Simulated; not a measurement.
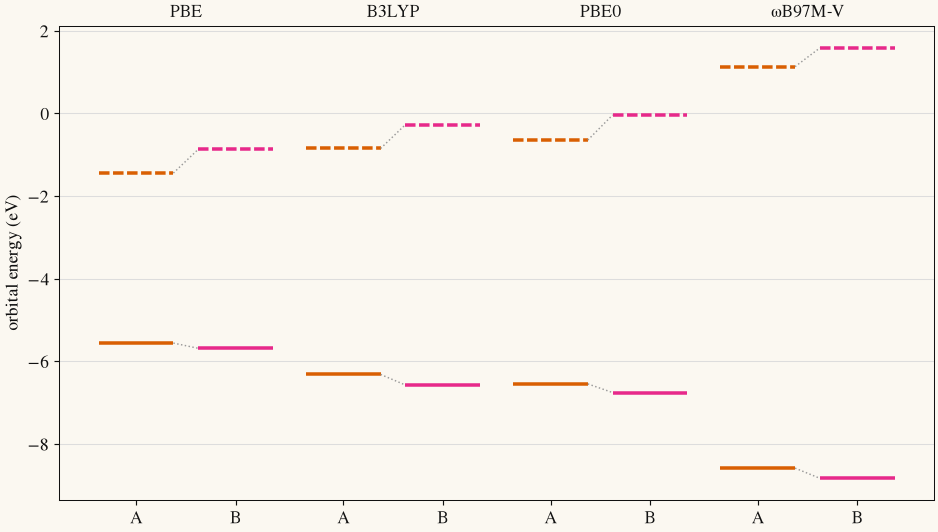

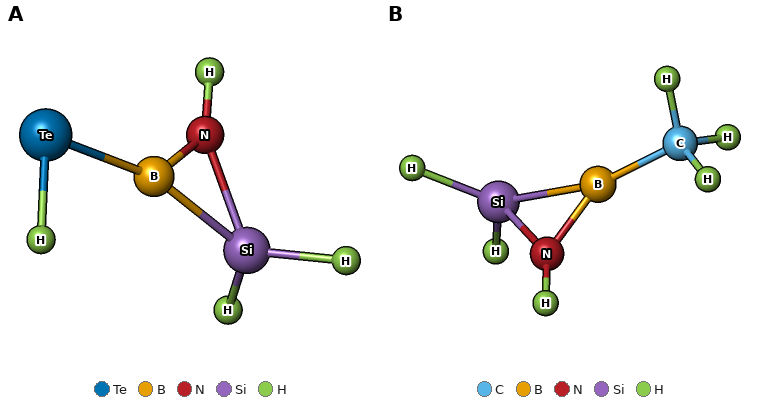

One change: A, BSiNH₄Te (SMILES [TeH]B1N[SiH2]1), becomes B, CH₆BNSi (SMILES CB1N[SiH2]1). TeH on B is replaced by CH₃. HOMO (solid) and LUMO (dashed) computed in def2-TZVPP at PBE0-D4/def2-TZVP geometries, both minima by their frequencies, gas phase. Empty levels above zero depend strongly on the basis.

Q: What does the change do to HOMO and LUMO?

A: PBE: the HOMO falls by 0.13 eV, the LUMO rises by 0.57 eV, and the separation goes from 4.11 to 4.81 eV. B3LYP: the HOMO falls by 0.26 eV, the LUMO rises by 0.58 eV, and the separation goes from 5.47 to 6.30 eV. PBE0: the HOMO falls by 0.21 eV, the LUMO rises by 0.61 eV, and the separation goes from 5.90 to 6.72 eV. ωB97M-V: the HOMO falls by 0.25 eV, the LUMO rises by 0.45 eV, and the separation goes from 9.71 to 10.42 eV.

Q: Do the functionals agree on the effect?

A: They agree on the direction for both levels; the HOMO shift lies between −0.26 and −0.13 eV and the LUMO shift between 0.45 and 0.61 eV, while the separations themselves differ by up to 5.6 eV between functionals.

Known limits of this run: core potentials past krypton; spin-orbit coupling is left out, and with Te it can shift these values.
